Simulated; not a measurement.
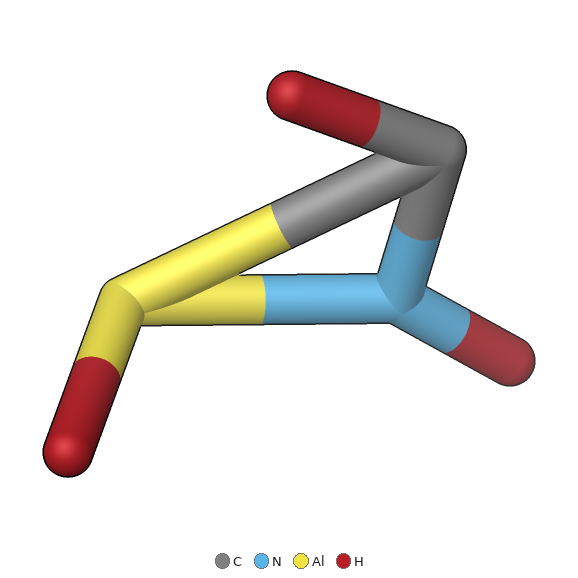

(Drawn from a calculation with the program.)

Stick drawing of a structure.

The species is neutral and a spin doublet.

What does the picture show?

It has 6 atoms: 1 carbon, 3 hydrogen, 1 aluminium and 1 nitrogen (CH3AlN). This geometry has C1 symmetry. It is an open-shell species.

Timing: the PBE0-D4/def2-TZVP run behind this (6 atoms in its input) took 1.8 min (wall time) on 2 threads of Arm Neoverse V1. The host was shared, and the program was a development build.
